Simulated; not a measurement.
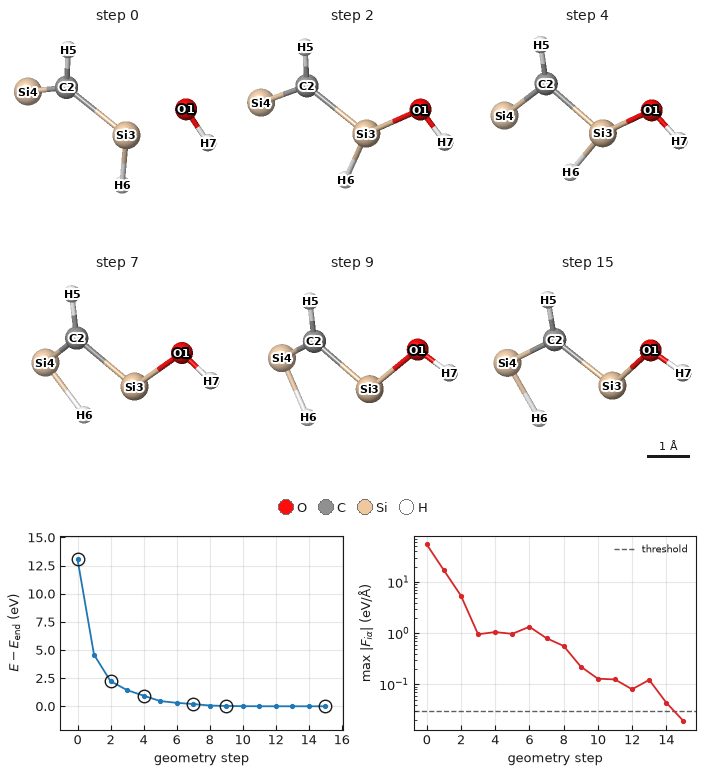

Frames of a relaxation of CH$_{3}$OSi$_{2}$ (charge −1), marked on the history of the run. The picture is a ball-and-stick view, seen at a tilt.



Computed with an electronic-structure code, RKS PBE-D4/def2-SVPD.

The input:
```yaml
crystal:
  periodic: [false, false, false]
  atoms:
    - {symbol: O, position_ang: [-0.133599, -2.051154, 0.788024]}
    - {symbol: C, position_ang: [-0.408438, 0.806828, -1.170358]}
    - {symbol: Si, position_ang: [0.254678, 0.084811, 0.432056]}
    - {symbol: Si, position_ang: [-0.336410, 1.946680, -1.611897]}
    - {symbol: H, position_ang: [-0.946380, 0.034631, -1.784550]}
    - {symbol: H, position_ang: [0.963171, 1.157797, 1.211973]}
    - {symbol: H, position_ang: [0.333299, -2.006038, 1.637065]}
basis:
  gaussian: {orbitals: def2-SVPD}
total_charge: -1
hamiltonian: {xc: pbe, dispersion: d4}
relax: {f_tol: 0.03, max_steps: 250}
```

Command:
```bash
dft run in.yaml --threads 2 --pin off --events-out ev --progress --plain --max-ram 4352MiB
```

### What happens along the run?

H6 moves most after the best rigid fit: 1.52 Å. Largest moves by element: H 1.52 Å, Si 0.68 Å, C 0.52 Å, O 0.19 Å. Near-neighbour distances that change, for instance: Si4–H6 3.207 → 1.572 Å, Si3–H6 1.504 → 2.732 Å, C2–Si4 1.225 → 1.814 Å, O1–Si3 2.200 → 1.783 Å. New bonds form, among them: O1–Si3 (2.20 → 1.78 Å), Si4–H6 (3.21 → 1.57 Å). Bonds break, among them: Si3–H6 (1.50 → 2.73 Å). Among the angles between lasting bonds that change: Si3–C2–Si4 130.1° → 114.9°, Si3–C2–H5 111.8° → 123.9°, Si4–C2–H5 118.1° → 121.2°. Over 15 geometry steps the energy falls by 13.074 eV. Largest force component: 55 eV/Å at the start, 0.019 eV/Å at the end. From step 0 to 2: Si4 moves most (0.35 Å), energy −10.838 eV. From step 2 to 4: Si4 moves most (0.37 Å), energy −1.290 eV. From step 4 to 7: H6 moves most (0.48 Å), energy −0.745 eV. From step 7 to 9: H6 moves most (0.37 Å), energy −0.175 eV. From step 9 to 15: Si4 moves most (0.30 Å), energy −0.027 eV.

| step | E − E(0), eV | largest force component, eV/Å |
| --- | --- | --- |
| 0 | 0.0000 | 54.5678 |
| 1 | -8.4905 | 17.1209 |
| 2 | -10.8385 | 5.4405 |
| 3 | -11.6384 | 0.9583 |
| 4 | -12.1280 | 1.0569 |
| 5 | -12.6073 | 0.9762 |
| 6 | -12.7677 | 1.3409 |
| 7 | -12.8726 | 0.8024 |
| 8 | -13.0043 | 0.5663 |
| 9 | -13.0472 | 0.2240 |
| 10 | -13.0635 | 0.1296 |
| 11 | -13.0702 | 0.1255 |
| 12 | -13.0729 | 0.0805 |
| 13 | -13.0731 | 0.1229 |
| 14 | -13.0739 | 0.0441 |
| 15 | -13.0742 | 0.0193 |

Time and hardware: the run behind this (7 atoms in its input) needed 21 s of wall time on 2 threads of Intel Xeon 6975P-C. The host was shared, and the program was a development build.
